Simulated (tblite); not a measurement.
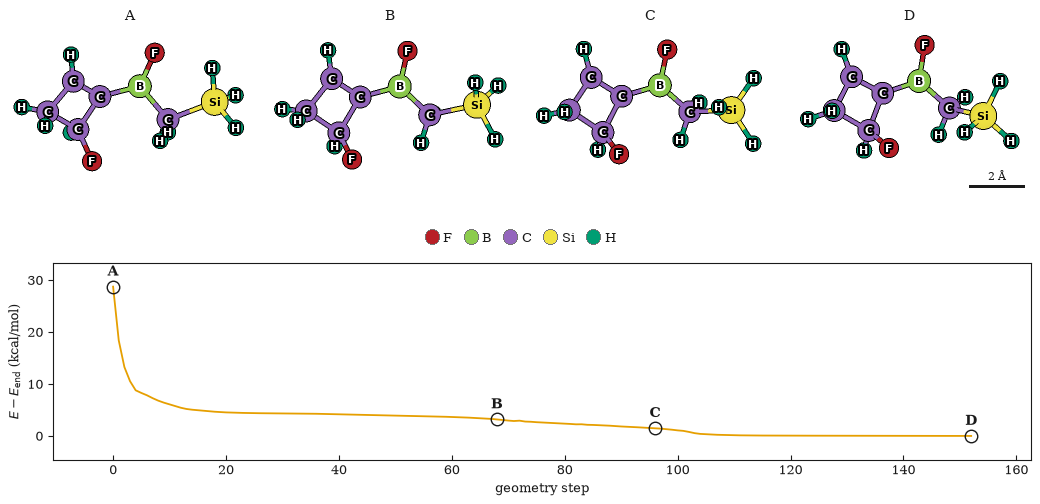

Frames of a relaxation of C$_{5}$H$_{9}$BF$_{2}$Si, marked on the history of the run. Style: ball-and-stick. Shown at a tilt.

Computed with GFN2-xTB geometry optimisation, gas phase in tblite. 

What happens along the run?

Answer. An H atom moves most after the best rigid fit: 2.67 Å. Largest moves by element: H 2.67 Å, F 1.25 Å, C 0.77 Å, Si 0.77 Å, B 0.35 Å. Among the contacts that change: B–F 1.459 → 1.334 Å, C–C 1.461 → 1.520 Å, C–Si 1.865 → 1.921 Å, C–C 1.500 → 1.547 Å. Among the angles between lasting bonds that change: C–B–C 115.8° → 123.6°, C–C–H 109.7° → 115.8°, H–C–H 115.5° → 109.4°. Among other motions, torsion angles change about C–Si by about 40°. The energy falls by 28.8 kcal/mol in 152 geometry steps. Cost: 2.1 s on 1 thread of Arm Neoverse N1 (shared host). From step 0 to 68: H atoms move most (0.78 Å), energy −25.6 kcal/mol. From step 68 to 96: an H atom moves most (1.09 Å), energy −1.69 kcal/mol. From step 96 to 152: H atoms move most (0.97 Å), energy −1.50 kcal/mol.

| step | E − E(0), kcal/mol |
| --- | --- |
| 0 | 0.00 |
| 1 | -10.35 |
| 2 | -15.48 |
| 3 | -18.21 |
| 4 | -19.96 |
| 5 | -20.47 |
| 6 | -20.92 |
| 7 | -21.47 |
| 8 | -21.96 |
| 9 | -22.34 |
| 10 | -22.67 |
| 17 | -24.00 |
| 25 | -24.36 |
| 32 | -24.43 |
| 40 | -24.58 |
| 47 | -24.77 |
| 55 | -24.96 |
| 62 | -25.19 |
| 70 | -25.79 |
| 77 | -26.20 |
| 85 | -26.63 |
| 92 | -27.02 |
| 100 | -27.68 |
| 107 | -28.53 |
| 115 | -28.67 |
| 122 | -28.70 |
| 130 | -28.72 |
| 137 | -28.74 |
| 145 | -28.75 |
| 152 | -28.75 |
